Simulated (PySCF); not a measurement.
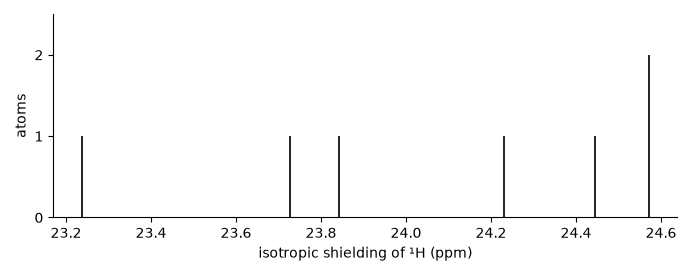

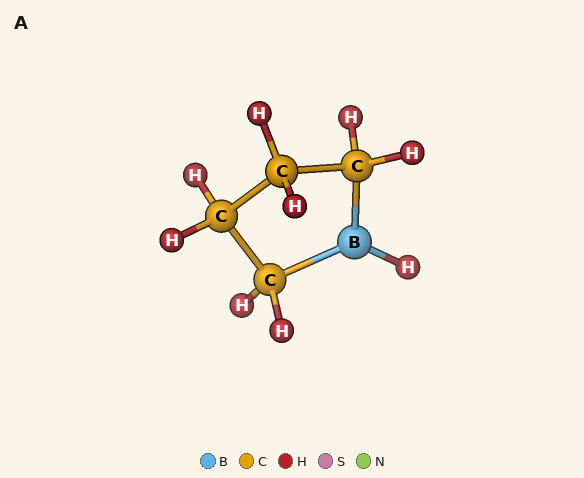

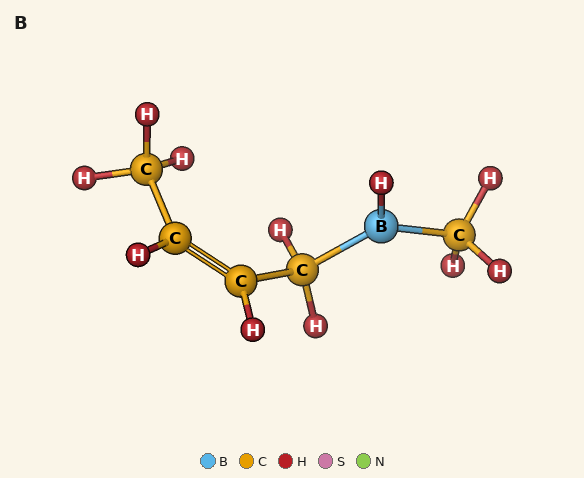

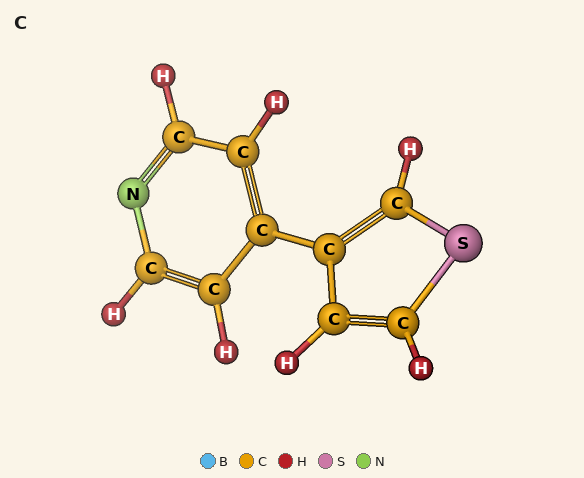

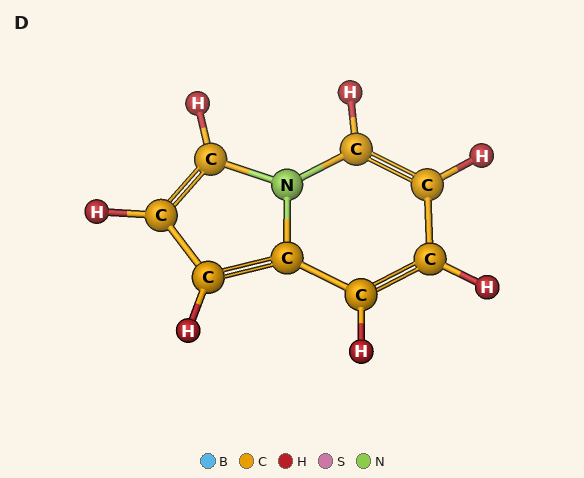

The sticks are computed shieldings of one of the molecules, for one fixed geometry (PBE0-D3(BJ)/def2-SVP) without averaging over rotations. Low shielding means a high chemical shift. Method: GIAO PBE0/pcSseg-1 NMR shielding, non-relativistic, IEF-PCM cyclohexane (PySCF 2.14.0).

**Match the spectrum to a structure.**

D, `c1ccn2cccc2c1`. Its 7 H atoms give lines at 23.24, 23.73, 23.84, 24.23, 24.44, 24.57 (2 atoms) ppm.

Run times: 4 timed runs behind this (PBE0/pcSseg-1 NMR shielding; inputs of 14 to 18 atoms) needed 31 s to 1.9 min of wall time each, on one thread (processor not recorded).
